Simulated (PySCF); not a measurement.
## Atomic calculation for Pr⁺

Pr⁺, configuration 1s2 2s2 2p6 3s2 3p6 3d10 4s2 4p6 4d10 4f2 5s2 5p6 6s2, multiplicity 3. Computed at this level: unrestricted PBE, cc-pVDZ-X2C, spin-free X2C-1e, Gaussian nucleus (PySCF).

The input:
```python
from pyscf import gto, scf, dft, mp, cc
import basis_set_exchange as bse
mol = gto.M(atom="Pr 0 0 0", charge=1, spin=2, symmetry="D2h",
            basis=gto.basis.parse(bse.get_basis("cc-pVDZ-X2C", elements=["Pr"], fmt="nwchem")),
            nucmod="G")
mf = dft.UKS(mol, xc="PBE").sfx2c1e()
mf.irrep_nelec = {'Ag': (10, 10), 'B1g': (2, 2), 'B2g': (2, 2), 'B3g': (2, 2), 'B1u': (4, 4), 'B2u': (6, 4), 'B3u': (4, 4)}
mf.kernel()
```

The script is an equivalent of what the driver set up; the driver started from orbitals of its own, so the log can be shorter than this script's would be, and it computed the properties (radii, ⟨L²⟩, response) afterwards. It held the occupations shell by shell, which the script's counts by irreducible representation don't always enforce.

Hardware: 1 CPU thread, shared host.

Log (extracts):
```
damping factor = 0
level_shift factor = 0
DIIS = <class 'pyscf.scf.diis.CDIIS'>
diis_start_cycle = 1
diis_space = 10
diis_damp = 0
SCF conv_tol = 1e-09
SCF conv_tol_grad = None
number electrons alpha = 30  beta = 28
XC functionals = PBE
    J. P. Perdew, K. Burke, and M. Ernzerhof.,  Phys. Rev. Lett. 77, 3865 (1996)
    J. P. Perdew, K. Burke, and M. Ernzerhof.,  Phys. Rev. Lett. 78, 1396 (1997)
    J. P. Perdew, K. Burke, and M. Ernzerhof.,  Phys. Rev. Lett. 77, 3865 (1996)
    J. P. Perdew, K. Burke, and M. Ernzerhof.,  Phys. Rev. Lett. 78, 1396 (1997)
cycle= 1 E= -9235.87629604796  delta_E= -0.0124  |g|= 0.0376  |ddm|= 0.447
cycle= 2 E= -9235.87656386427  delta_E= -0.000268  |g|= 0.0104  |ddm|= 0.114
cycle= 3 E= -9235.87658154749  delta_E= -1.77e-05  |g|= 0.00273  |ddm|= 0.0588
cycle= 4 E= -9235.87657776162  delta_E= 3.79e-06  |g|= 0.000404  |ddm|= 0.0422
cycle= 5 E= -9235.87657755821  delta_E= 2.03e-07  |g|= 0.000392  |ddm|= 0.0237
cycle= 6 E= -9235.87657668992  delta_E= 8.68e-07  |g|= 8.49e-06  |ddm|= 0.0108
cycle= 7 E= -9235.8765766897  delta_E= 2.22e-10  |g|= 1.37e-06  |ddm|= 0.000205
converged SCF energy = -9235.8765766897  <S^2> = 2.0008345  2S+1 = 3.0005563
```

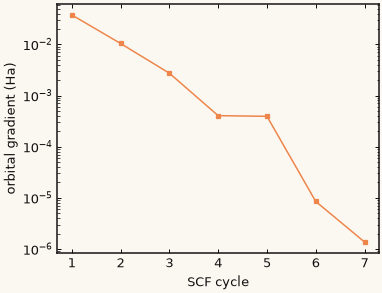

**Figure 1.** Convergence: orbital gradient against the SCF cycle. The residual falls almost steadily, with no more than small rises or pauses. It goes from 0.038 to 1.4×10⁻⁶ in 7 steps.

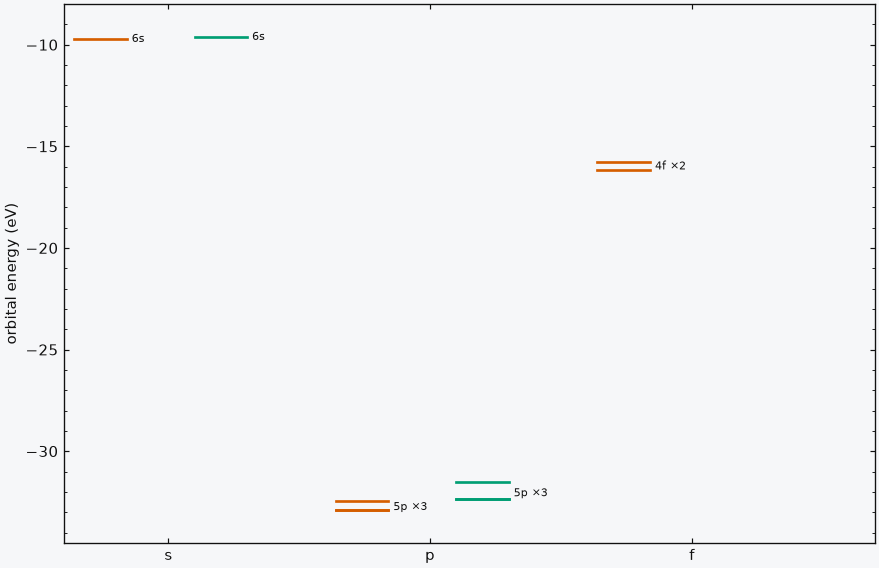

**Figure 2.** Orbital energies of the mean field, from the top down to −32.9 eV, by angular momentum, α spin at the left of each column and β at the right; ×n counts the orbitals under one label. Empty levels that the record names by l alone aren't drawn. The highest filled orbital is 6s β at −9.62 eV, the lowest empty one f α at −16.1 eV.

Results in brief:

- outcome: converged
- total energy: −9235.8766 hartree
- ⟨S²⟩: 2.001
- ⟨L²⟩: 24.01
- SCF iterations: 7
- CPU time: 1.8 s (integrals apart)

Notes:

The driver held the occupations shell by shell, and empty f and d levels lie below the filled 6s. The script shown fixes the counts by irreducible representation only, so by itself it can fall to another configuration. This is not the ground configuration of the species. ⟨L²⟩ departs from that of the intended term, so the determinant mixes terms.
